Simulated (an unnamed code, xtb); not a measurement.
# Ligand exchange: SiH2(SiH3)Br + C2H4O2 → SiH2(OH)(SiH3) + C2H3BrO

Species: SiH2(SiH3)Br, singlet; C2H4O2 `CC(=O)O`, singlet; SiH2(OH)(SiH3) (disilanol), singlet; C2H3BrO (acetyl bromide) `CC(=O)Br`, singlet. The partners trade Br for OH: Si–Br and C–OH bonds give way to Si–OH and C–Br.

Shapes, held fixed at every level: PBE0-D4/def2-TZVP. Flexible molecules stand in one conformer, not always the lowest. Programs: unnamed code, xtb 6.7.1. The zero-point and thermal change to 298 K, harmonic and unscaled (PBE0-D4/def2-TZVP), is -5.2 kJ/mol.

```json
{"level": "GFN2-xTB", "kind": "semi-empirical", "ΔH(298 K) (kJ/mol)": "+42.4", "less CCSD(T)/def2-TZVPP": "-3.7"}
{"level": "HF/def2-SVP", "kind": "Hartree–Fock", "ΔH(298 K) (kJ/mol)": "+96.8", "less CCSD(T)/def2-TZVPP": "+50.7"}
{"level": "PBE-D4/def2-TZVPP", "kind": "GGA", "ΔH(298 K) (kJ/mol)": "+44.0", "less CCSD(T)/def2-TZVPP": "-2.1"}
{"level": "r2SCAN-D4/def2-TZVPP", "kind": "meta-GGA", "ΔH(298 K) (kJ/mol)": "+44.5", "less CCSD(T)/def2-TZVPP": "-1.6"}
{"level": "wB97X-V/def2-TZVPP", "kind": "range-separated hybrid", "ΔH(298 K) (kJ/mol)": "+56.6", "less CCSD(T)/def2-TZVPP": "+10.5"}
{"level": "MP2/def2-SVP", "kind": "perturbation theory", "ΔH(298 K) (kJ/mol)": "+72.1", "less CCSD(T)/def2-TZVPP": "+26.0"}
{"level": "CCSD(T)/def2-SVP", "kind": "coupled cluster or CI", "ΔH(298 K) (kJ/mol)": "+75.1", "less CCSD(T)/def2-TZVPP": "+29.0"}
{"level": "CCSD/def2-TZVPP", "kind": "coupled cluster or CI", "ΔH(298 K) (kJ/mol)": "+50.5", "less CCSD(T)/def2-TZVPP": "+4.4"}
{"level": "CCSD(T)/def2-TZVPP", "kind": "coupled cluster or CI", "ΔH(298 K) (kJ/mol)": "+46.1", "less CCSD(T)/def2-TZVPP": "0.0"}
```

The highest level, CCSD(T)/def2-TZVPP, gives ΔH(298 K) = +46.1 kJ/mol; the levels span +42.4 to +96.8. The column of differences is taken from that level and isn't an error. No measured value is set beside it here. Relativity is left out for Br. Outer-core shells of Br are correlated in most correlated rows, in sets that cover them unevenly.

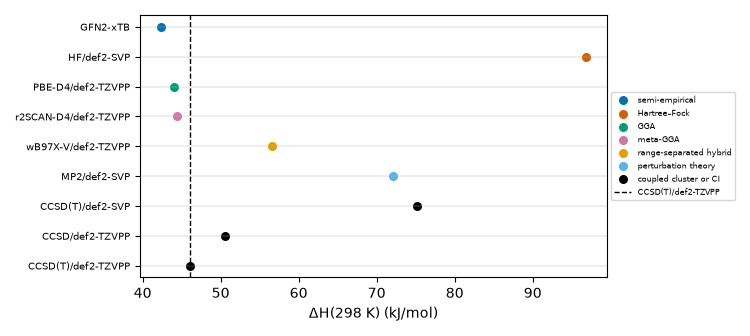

The values of the table, level by level.

Timing: 33 timed runs behind this, on 1 to 4 threads of various AMD EPYC and Intel Xeon processors (where recorded), plus one NVIDIA H100 GPU for one of the runs. For example: PBE0-D4/def2-TZVP vibrational analysis in the unnamed code (4 runs, 7 to 9 atoms), 43 s to 2.9 min each on 2 to 4 threads. Each time covers all that its run computed. Some hosts and some GPUs were shared, and the unnamed code was a development build.
